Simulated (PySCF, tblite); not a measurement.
**C₄H₇AlF₂: geometry, infrared bands and NMR shifts**

Aim: predict the infrared bands and NMR shifts of C₄H₇AlF₂ (`F/C=C(\F)C[CH2][AlH2]`).

Computed with tblite 0.8.0 and PySCF 2.14.0, with density-fitted response routines of our own, on a single molecule in the gas phase. Atoms are numbered from 0 throughout.

## 1. The starting structure

14 atoms, charge 0, multiplicity 1; geometry from: force field or distance geometry start.

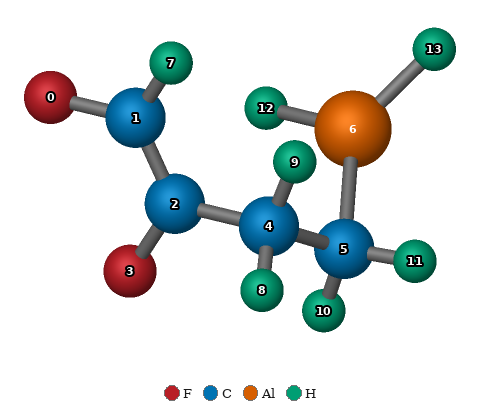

As it starts; fluorine red, carbon blue, aluminium orange, hydrogen teal, atoms numbered.

## 2. Relaxing the molecule with GFN2-xTB

Job settings and geometry (Å):

```
{"job": {"kind": "relax", "xc": "GFN2-xTB", "basis": "xTB"}, "charge": 0, "multiplicity": 1}
F     -2.061100     2.325900     0.210300
C     -1.445000     1.206000     0.633000
C     -1.177800     0.261900    -0.265200
F     -1.529900     0.405800    -1.589900
C     -0.496000    -0.980100     0.203200
C      0.822000    -1.154200    -0.540000
Al     1.893500     0.477500    -0.094500
H     -1.161100     1.101800     1.697400
H     -1.124800    -1.869900     0.001100
H     -0.242400    -0.871500     1.272300
H      0.694800    -1.217100    -1.643900
H      1.350200    -2.044000    -0.145500
H      1.461700     1.840100    -0.792300
H      3.015300     0.517400     1.031900
```

Launch:

```
$ OMP_NUM_THREADS=1 python probes_run.py task.json out
```

One launch serves the whole session: the jobs run in the order shown.

Log:

```text
step      E/eV     max force
  0    -615.00461    1.553
  1    -615.11939    0.858
  2    -615.24050    0.573
  3    -615.26131    0.368
  4    -615.27898    0.304
  5    -615.29262    0.358
  6    -615.30770    0.369
  7    -615.31679    0.267
  8    -615.32158    0.169
  9    -615.32468    0.210
 10    -615.32880    0.199
 11    -615.33381    0.190
 12    -615.33844    0.196
 13    -615.34185    0.138
 14    -615.34434    0.138
 15    -615.34635    0.119
 16    -615.34800    0.105
 17    -615.34933    0.086
 18    -615.35060    0.096
 19    -615.35201    0.117
 20    -615.35350    0.106
 21    -615.35489    0.097
 22    -615.35608    0.080
 23    -615.35708    0.080
 24    -615.35800    0.084
 25    -615.35912    0.097
 26    -615.36057    0.093
 27    -615.36221    0.102
 28    -615.36376    0.096
 29    -615.36513    0.088
 30    -615.36658    0.094
 31    -615.36846    0.113
 32    -615.37065    0.137
 33    -615.37280    0.120
 34    -615.37487    0.120
 35    -615.37730    0.136
 36    -615.38060    0.166
 37    -615.38462    0.162
 38    -615.38895    0.197
 39    -615.39374    0.207
 40    -615.39979    0.221
 41    -615.40776    0.255
 42    -615.41494    0.335
 43    -615.41887    0.379
 44    -615.42789    0.227
 45    -615.43397    0.214
 46    -615.44629    0.255
 47    -615.45425    0.250
 48    -615.46612    0.274
 49    -615.46908    0.169
 50    -615.47177    0.132
 51    -615.47300    0.081
 52    -615.47422    0.064
 53    -615.47507    0.075
 54    -615.47601    0.095
 55    -615.47701    0.096
 56    -615.47810    0.076
 57    -615.47906    0.066
 58    -615.47981    0.086
 59    -615.48055    0.100
 60    -615.48154    0.099
 61    -615.48277    0.090
 62    -615.48393    0.072
 63    -615.48484    0.069
 64    -615.48569    0.081
 65    -615.48692    0.116
 66    -615.48878    0.145
 67    -615.49084    0.157
 68    -615.49247    0.160
 69    -615.49393    0.158
 70    -615.49584    0.146
 71    -615.49820    0.163
 72    -615.50039    0.104
 73    -615.50166    0.091
 74    -615.50259    0.109
 75    -615.50336    0.118
 76    -615.50493    0.077
 77    -615.50593    0.068
 78    -615.50715    0.082
 79    -615.50828    0.098
 80    -615.50944    0.098
 81    -615.51027    0.056
 82    -615.51092    0.046
 83    -615.51155    0.067
 84    -615.51223    0.078
 85    -615.51285    0.063
 86    -615.51328    0.056
 87    -615.51357    0.046
 88    -615.51387    0.039
 89    -615.51417    0.036
 90    -615.51437    0.034
 91    -615.51453    0.037
 92    -615.51472    0.043
 93    -615.51503    0.052
 94    -615.51551    0.065
 95    -615.51622    0.093
 96    -615.51731    0.117
 97    -615.51908    0.132
 98    -615.52178    0.126
 99    -615.52447    0.121
100    -615.52465    0.366
101    -615.52693    0.128
102    -615.52914    0.086
103    -615.53090    0.074
104    -615.53441    0.097
105    -615.53597    0.131
106    -615.53766    0.130
107    -615.53966    0.121
108    -615.54293    0.149
109    -615.54767    0.184
110    -615.55080    0.398
111    -615.56095    0.429
112    -615.58232    0.484
113    -615.59425    0.688
114    -615.60098    0.543
115    -615.61617    0.715
116    -615.64046    1.106
117    -615.66169    0.779
118    -615.68209    0.328
119    -615.69636    0.342
120    -615.71341    0.493
121    -615.72474    0.584
122    -615.74265    0.578
123    -615.75303    0.669
124    -615.76758    0.254
125    -615.77848    0.259
126    -615.78808    0.266
127    -615.80205    0.213
128    -615.81992    0.446
129    -615.83494    0.489
130    -615.84529    0.417
131    -615.85303    0.188
132    -615.85774    0.103
133    -615.85981    0.103
134    -615.86103    0.153
135    -615.86267    0.091
136    -615.86428    0.090
137    -615.86590    0.083
138    -615.86690    0.080
139    -615.86904    0.083
140    -615.87151    0.123
141    -615.87546    0.154
142    -615.87977    0.242
143    -615.88573    0.231
144    -615.89160    0.231
145    -615.89556    0.323
146    -615.90467    0.282
147    -615.90804    0.353
148    -615.91164    0.135
149    -615.91553    0.161
150    -615.91874    0.235
151    -615.91668    0.483
152    -615.92087    0.476
153    -615.92358    0.217
154    -615.92611    0.110
155    -615.92798    0.154
156    -615.92946    0.129
157    -615.93112    0.098
158    -615.93179    0.077
159    -615.93226    0.088
160    -615.93292    0.092
161    -615.93354    0.080
162    -615.93394    0.051
163    -615.93426    0.047
164    -615.93459    0.043
165    -615.93520    0.052
166    -615.93584    0.073
167    -615.93666    0.089
168    -615.93766    0.095
169    -615.93918    0.122
170    -615.94114    0.119
171    -615.94266    0.126
172    -615.94382    0.086
173    -615.94471    0.068
174    -615.94554    0.056
175    -615.94591    0.044
176    -615.94617    0.036
177    -615.94626    0.021
178    -615.94633    0.019
179    -615.94638    0.028
180    -615.94644    0.027
181    -615.94649    0.017
182    -615.94651    0.013
183    -615.94653    0.015
184    -615.94655    0.011
185    -615.94656    0.008
```

Along the way: (not every step is listed)

```tsv
step	energy from step 0 (eV)	largest force (eV/Å)
0	0.0000	1.5529
1	-0.1148	0.8582
2	-0.2359	0.5732
3	-0.2567	0.3678
4	-0.2744	0.3039
5	-0.2880	0.3579
6	-0.3031	0.3693
7	-0.3122	0.2673
8	-0.3170	0.1693
25	-0.3545	0.0970
42	-0.4103	0.3346
59	-0.4759	0.0999
76	-0.5003	0.0769
93	-0.5104	0.0524
110	-0.5462	0.3982
127	-0.7974	0.2135
144	-0.8870	0.2306
161	-0.9289	0.0800
178	-0.9417	0.0194
180	-0.9418	0.0269
181	-0.9419	0.0168
182	-0.9419	0.0126
183	-0.9419	0.0151
184	-0.9419	0.0110
185	-0.9420	0.0084
```

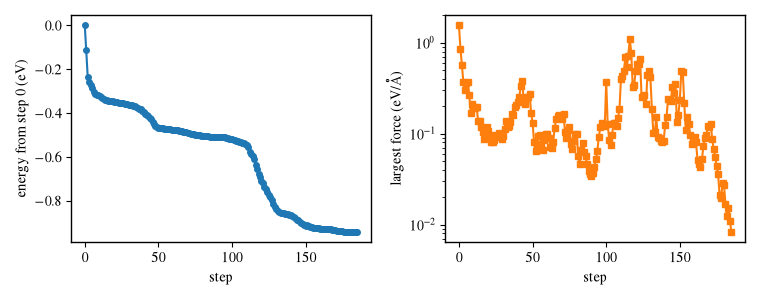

Energy and largest force along the relaxation.

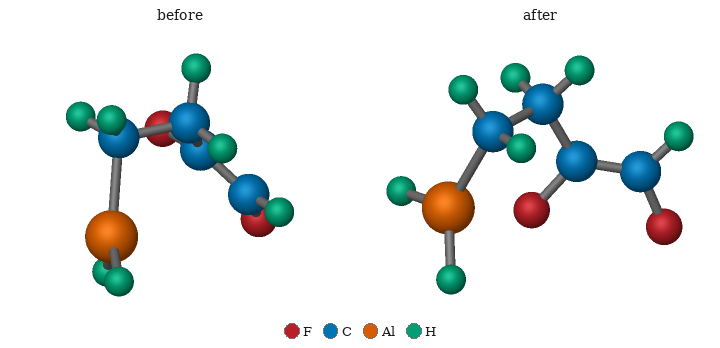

The geometry before (left) and after (right).

Distances of close pairs at the start and the end, largest changes first:

```tsv
bond	before (Å)	after (Å)	change (Å)
F3–Al6	3.736	1.974	-1.762
Al6–H13	1.590	1.550	-0.040
C5–Al6	2.002	2.039	+0.037
Al6–H12	1.591	1.554	-0.037
C1–H7	1.107	1.079	-0.028
C4–C5	1.523	1.548	+0.025
C5–H10	1.113	1.097	-0.016
C4–H8	1.108	1.096	-0.012
```

The end geometry stands in the next job.

## 3. Infrared spectrum with GFN2-xTB

Job settings and geometry (Å):

```
{"job": {"kind": "ir", "xc": "GFN2-xTB", "basis": "xTB"}, "charge": 0, "multiplicity": 1}
F     -1.743210     2.209402     1.578467
C     -1.659601     0.921674     1.227608
C     -0.817841     0.477663     0.311516
F      0.043671     1.367711    -0.305906
C     -0.579957    -0.906252    -0.165908
C      0.948271    -1.153568    -0.173091
Al     1.702616     0.552008    -0.998517
H     -2.352878     0.290016     1.760713
H     -0.952837    -0.976890    -1.193844
H     -1.138257    -1.613399     0.452011
H      1.125625    -2.122176    -0.655988
H      1.271601    -1.297150     0.870447
H      1.439559     0.815475    -2.507128
H      2.712560     1.435014    -0.222547
```

Log:

```text
mode    cm-1     km/mol
  1      45.5      0.48
  2      88.6      1.27
  3     148.7      4.44
  4     218.8      1.88
  5     269.7     12.64
  6     308.0      0.82
  7     326.4      8.47
  8     383.3      0.37
  9     397.8     17.84
 10     502.4      6.06
 11     550.5     67.97
 12     554.0    110.77
 13     605.6     69.07
 14     670.5    350.59
 15     762.5    468.19
 16     774.9      5.25
 17     825.2     91.76
 18     879.2     17.47
 19     985.4      8.16
 20    1068.6     86.92
 21    1090.4     24.77
 22    1129.0    110.16
 23    1162.0     76.20
 24    1219.8     17.30
 25    1238.7      5.38
 26    1285.5     17.01
 27    1445.4      3.27
 28    1468.0      9.33
 29    1743.9     47.92
 30    1746.1    255.84
 31    1766.6    362.94
 32    2863.1     46.87
 33    2921.9     14.02
 34    2925.9     32.20
 35    2961.9     36.11
 36    3100.5     11.77
```

The strongest bands and the atoms that carry them (share of the mass-weighted mode):

```tsv
cm⁻¹	km/mol	atoms
554	110.8	C5 24 %, H13 19 %, H10 18 %, H12 11 %
670	350.6	H12 17 %, H13 17 %, C5 15 %, H10 11 %
762	468.2	H13 44 %, H12 43 %, Al6 11 %
825	91.8	F3 42 %, C1 21 %, C4 10 %
1069	86.9	C1 23 %, C2 14 %, F0 14 %, H9 13 %
1129	110.2	C1 20 %, F0 17 %, H7 16 %, H9 15 %
1746	255.8	H12 79 %
1767	362.9	H13 95 %
```

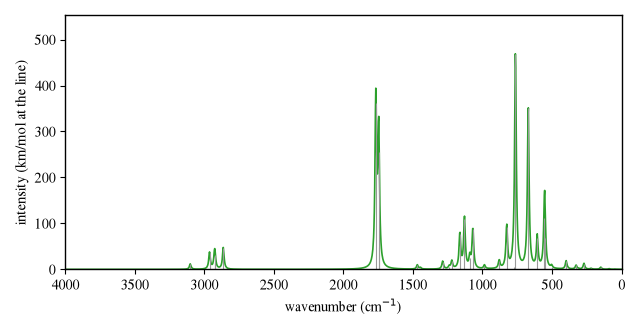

The infrared spectrum from these modes, unscaled. Lines are broadened to a width of 14 cm⁻¹ (Lorentzian).

## 4. Shielding tensors: PBE0/pcSseg-1

Settings changed since step 3:

```diff
@@ -1,2 +1,2 @@
-{"job": {"kind": "ir", "xc": "GFN2-xTB", "basis": "xTB"}, "charge": 0, "multiplicity": 1}
+{"job": {"kind": "nmr", "xc": "PBE0", "basis": "pcSseg-1"}, "charge": 0, "multiplicity": 1}
 F     -1.743210     2.209402     1.578467
```

Level: GIAO PBE0/pcSseg-1 NMR shielding, non-relativistic, gas phase.

Log:

```text
coarse grid: 12480 points
cycle   1  E = -598.0419349945  dE =  7.915e-01  |g| = 5.747e-01  |ddm| = 3.308e+00
cycle   2  E = -598.0021106913  dE =  3.982e-02  |g| = 7.600e-01  |ddm| = 9.694e-01
cycle   3  E = -598.1058299678  dE = -1.037e-01  |g| = 8.768e-02  |ddm| = 6.126e-01
cycle   4  E = -598.1068651213  dE = -1.035e-03  |g| = 3.569e-02  |ddm| = 7.817e-02
cycle   5  E = -598.1071418865  dE = -2.768e-04  |g| = 8.816e-03  |ddm| = 3.671e-02
cycle   6  E = -598.1071572147  dE = -1.533e-05  |g| = 3.914e-03  |ddm| = 9.849e-03
cycle   7  E = -598.1071608576  dE = -3.643e-06  |g| = 5.098e-04  |ddm| = 3.257e-03
final grid: 117536 points
cycle   8  E = -598.1613762357  dE = -3.503e-05  |g| = 8.252e-03  |ddm| = 2.501e-02
cycle   9  E = -598.1613637649  dE =  1.247e-05  |g| = 1.191e-02  |ddm| = 1.432e-02
cycle  10  E = -598.1613905208  dE = -2.676e-05  |g| = 1.014e-03  |ddm| = 8.230e-03
cycle  11  E = -598.1613907030  dE = -1.823e-07  |g| = 2.480e-04  |ddm| = 1.003e-03
cycle  12  E = -598.1613907128  dE = -9.770e-09  |g| = 1.168e-04  |ddm| = 2.682e-04
cycle  13  E = -598.1613907159  dE = -3.055e-09  |g| = 2.812e-05  |ddm| = 1.178e-04
cycle  14  E = -598.1613907160  dE = -1.598e-10  |g| = 9.333e-06  |ddm| = 2.857e-05
converged SCF energy = -598.1613907160

GIAO shielding tensors (ppm)
atom      isotropic    diamagn.    paramagn.     s11        s22        s33       span
  0 F      332.597     468.507    -135.910    252.494    295.313    449.985    197.490
  1 C       44.803     248.717    -203.914    -28.784     75.154     88.041    116.825
  2 C       20.525     256.166    -235.641    -41.526     48.403     54.696     96.222
  3 F      337.700     476.321    -138.622    291.049    314.801    407.249    116.200
  4 C      159.104     248.199     -89.095    146.227    162.387    168.699     22.472
  5 C      177.669     249.623     -71.954    166.213    172.118    194.674     28.461
  6 Al     372.048     793.817    -421.769    349.722    378.324    388.098     38.376
  7 H       24.954      29.641      -4.687     21.873     24.642     28.347      6.473
  8 H       28.999      29.605      -0.606     24.647     26.963     35.387     10.740
  9 H       29.190      30.569      -1.379     24.705     27.680     35.185     10.480
 10 H       30.837      29.446       1.390     26.198     27.911     38.401     12.203
 11 H       30.949      30.438       0.511     26.872     28.417     37.557     10.685
 12 H       27.189      29.022      -1.833     24.178     25.165     32.223      8.045
 13 H       27.136      28.963      -1.827     23.909     25.283     32.216      8.306
```

Wall time 82 s (1 thread of Intel Xeon at 2.50GHz, shared host); peak memory 0.74 GiB.

Shifts follow as δ = σ(reference) − σ, with reference shieldings (ppm) from runs at the same level and on the same kind of geometry: ¹H TMS 31.72, ¹³C TMS 186.9, ¹⁹F CFCl3 170.9, ²⁷Al AlH4- 490.0. The references are single molecules in the gas phase, so shifts against H2O, NH3, PH3, H3PO4 or CFCl3 are not on the usual liquid scales and can be off by tens of ppm. Shifts against hydride references such as AlH4− lie on their own scale. Atoms listed in one row are averaged.

```tsv
atoms	environment	σ (ppm)	δ (ppm)
C2	fully substituted alkene carbon	20.5	166.4
C1	alkene CH	44.8	142.1
C4	allylic sp3 CH2	159.1	27.8
C5	sp3 CH2 bonded to Al	177.7	9.3
H7	hydrogen on an alkene CH	24.95	6.76
H12, H13		27.16	4.55
H8, H9	hydrogen on an allylic sp3 CH2	29.09	2.62
H10, H11	hydrogen on an sp3 CH2 bonded to Al	30.89	0.82
F0	vinylic fluorine	332.6	-161.7
F3		337.7	-166.8
Al6		372.0	117.9
```

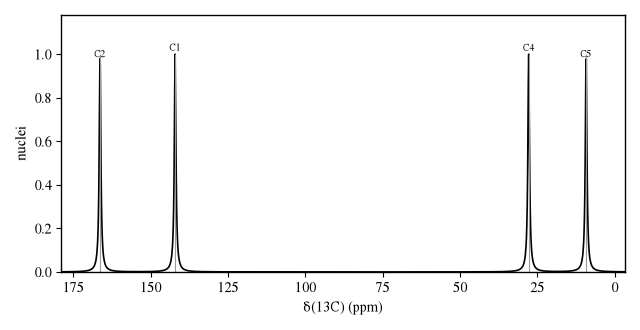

¹³C lines at the computed shifts, without couplings. Lines are broadened to a width of 0.63 ppm (Lorentzian).

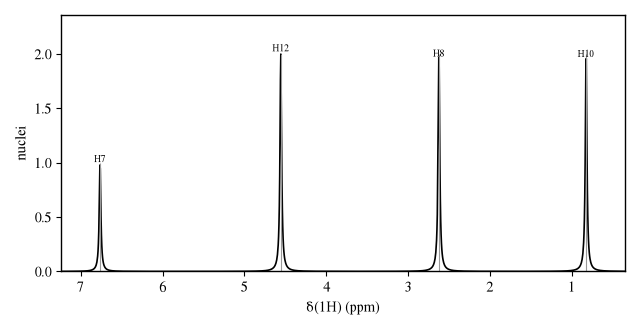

¹H lines at the computed shifts, without couplings. Lines are broadened to a width of 0.02 ppm (Lorentzian).

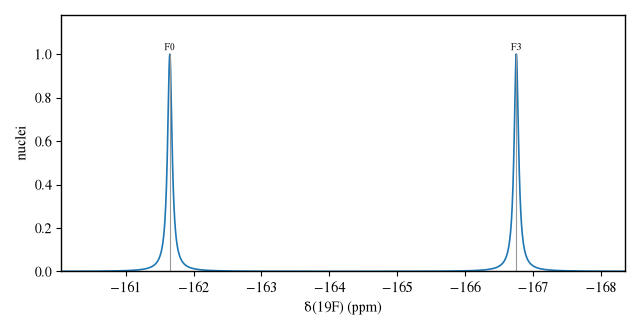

¹⁹F lines at the computed shifts, without couplings. Lines are broadened to a width of 0.08 ppm (Lorentzian).

Charges from the same density, by scheme (e):

```tsv
atoms	Mulliken	IAO	Hirshfeld	ESP fit
F0	-0.26	-0.25	-0.08	-0.12
C1	0.24	0.11	0.03	-0.03
C2	0.14	0.22	0.09	0.04
F3	-0.33	-0.21	0.03	-0.03
C4	-0.20	-0.27	-0.08	-0.03
C5	-0.59	-0.62	-0.23	-0.43
Al6	0.82	0.71	0.38	0.71
```

Hirshfeld charges:

F0 -0.08; C1 0.03; C2 0.09; F3 0.03; C4 -0.08; C5 -0.23; Al6 0.38; H7 0.07; H8 0.05; H9 0.05; H10 0.03; H11 0.02; H12 -0.19; H13 -0.19

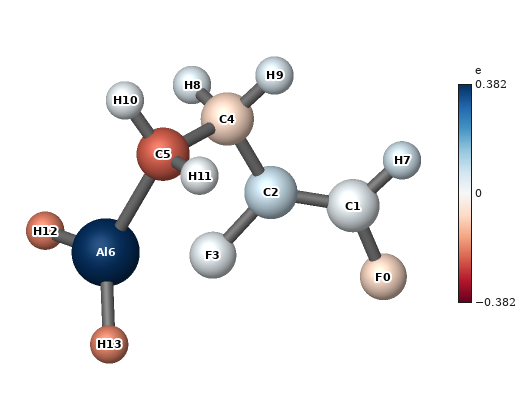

Hirshfeld charges, as colours on the atoms.

Mayer bond orders: F0–C1 0.96, C1–C2 1.84, C2–F3 0.72, C2–C4 1.03, C4–C5 1.00, C5–Al6 0.76.

## 5. Outcome

| quantity | value |
| --- | --- |
| strongest single infrared mode (GFN2-xTB) | 762 cm⁻¹, 468 km/mol |
| zero-point energy (GFN2-xTB) | 57.8 kcal/mol |
| ¹³C shifts against TMS (PBE0/pcSseg-1) | 166.4, 142.1, 27.8, 9.3 ppm |
| ¹H shifts against TMS (PBE0/pcSseg-1, means over atoms taken as alike) | 6.76, 4.55, 2.62, 0.82 ppm |
| ¹⁹F shifts against CFCl3 (PBE0/pcSseg-1) | -161.7, -166.8 ppm |
| ²⁷Al shifts against AlH4- (PBE0/pcSseg-1) | 117.9 ppm |

**Reading.** Over 185 steps the energy fell by 0.942 eV; of the close pairs, F3–Al6 changed most, 3.736 to 1.974 Å. No mode is imaginary among the 36: a minimum at this level. The strongest single mode, at 762 cm⁻¹, moves mainly H13 and H12. GFN2-xTB is a fitted tight-binding method: band positions and strengths are rough. Its intensities can rank the bands wrongly. H7 (hydrogen on an alkene CH) lies farthest downfield among hydrogen, at 6.76 ppm; olefinic region. At PBE0/pcSseg-1: The largest span, 197 ppm, is at F0, where the paramagnetic term is -136 ppm.
